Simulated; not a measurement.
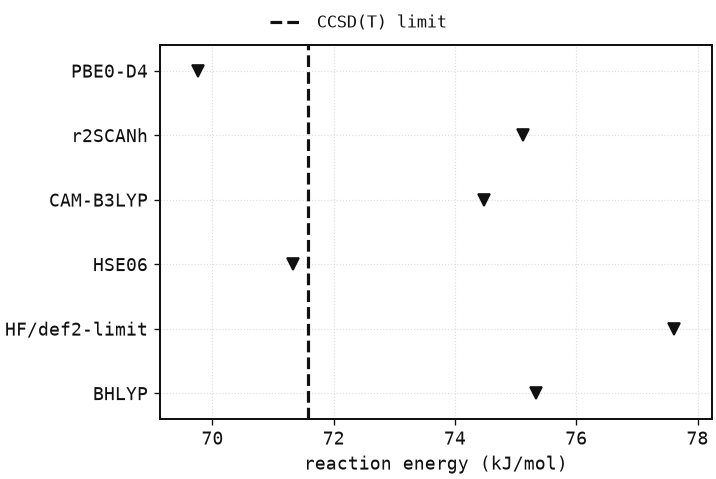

Electronic reaction energy of BCl₃ (ClB(Cl)Cl) + CH₄BN (B1CN1) → CH₃B₂Cl₂N (ClB(Cl)B1CN1) + HCl (Cl) (SMILES in brackets) at several levels (functionals in def2-TZVPP unless a basis is named), isolated molecules at PBE0-D4 triple-zeta geometries, minima by their frequencies, no zero-point or thermal terms. The line is frozen-core CCSD(T) at the basis limit (MP2 extrapolated from triple and quadruple zeta, plus CCSD(T) less MP2 in a smaller set). No dispersion term is added to r2SCANh, CAM-B3LYP, HSE06 and BHLYP.

What do zero-point energy and temperature add?

Answer. Zero-point change −5.5 kJ/mol; at 298.15 K and 1 bar the CCSD(T) limit plus thermal terms gives an enthalpy of reaction of 70.1 and a free energy of 66.9 kJ/mol (harmonic PBE0-D4 modes, ideal gas).

Give the values.

Answer.
| level | kJ/mol | less CCSD(T) limit |
| --- | --- | --- |
| PBE0-D4 | 69.8 | −1.8 |
| r2SCANh | 75.1 | 3.5 |
| CAM-B3LYP | 74.5 | 2.9 |
| HSE06 | 71.3 | −0.3 |
| HF/def2-limit | 77.6 | 6.0 |
| BHLYP | 75.3 | 3.8 |
| CCSD(T) limit | 71.6 | 0.0 |

Known limits of this run: one conformer of each flexible molecule.
